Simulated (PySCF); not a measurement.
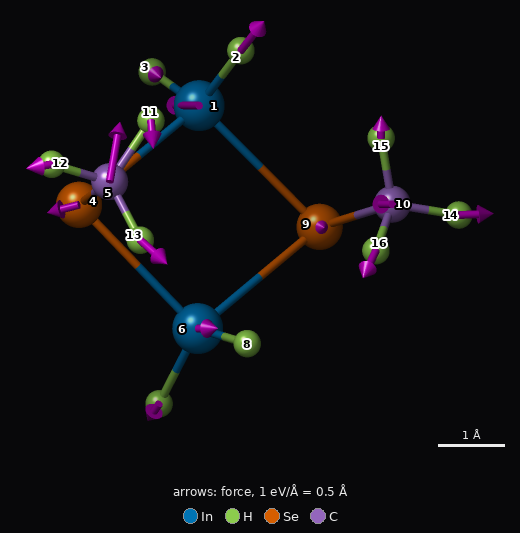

Starting geometry of C₂H₁₀In₂Se₂ with the computed forces as purple arrows. Style: ball-and-stick. Shown from a free direction.

The start comes from GFN2-xTB. Its atoms were then displaced at random by about 0.03 Å.

Computed with PBE0-D3(BJ)/def2-SVP geometry optimisation, gas phase in PySCF 2.14.0, density-fitted response routines. 

**What follows when this structure is relaxed?**

It isn't relaxed: the largest force vector, on an In atom, is 2.50 eV/Å. The final displacements have little in common with the starting forces (cosine between the two patterns 0.14). Over 10 geometry steps the energy falls by 10.2 kcal/mol. The largest move after the best rigid fit is that of an H atom, 0.38 Å. Largest moves by element: H 0.38 Å, In 0.25 Å, C 0.23 Å, Se 0.13 Å. Near-neighbour distances that change, for instance: H–In 1.612 → 1.729 Å, In–Se 2.633 → 2.711 Å, H–In 1.787 → 1.719 Å, H–In 1.657 → 1.718 Å. Bond angles that change, for instance: H–C–H 117.2° → 109.8°, Se–In–Se 100.7° → 94.8°, Se–C–H 105.1° → 110.3°.

Timing: a run of the PBE0-D3(BJ)/def2-SVP geometry optimisation behind this (16 atoms in its input) took 5.6 min of wall time on one thread of Intel Xeon Platinum 8375C, with a peak memory of 1.2 GiB. The host was shared with other jobs, which can slow a run.
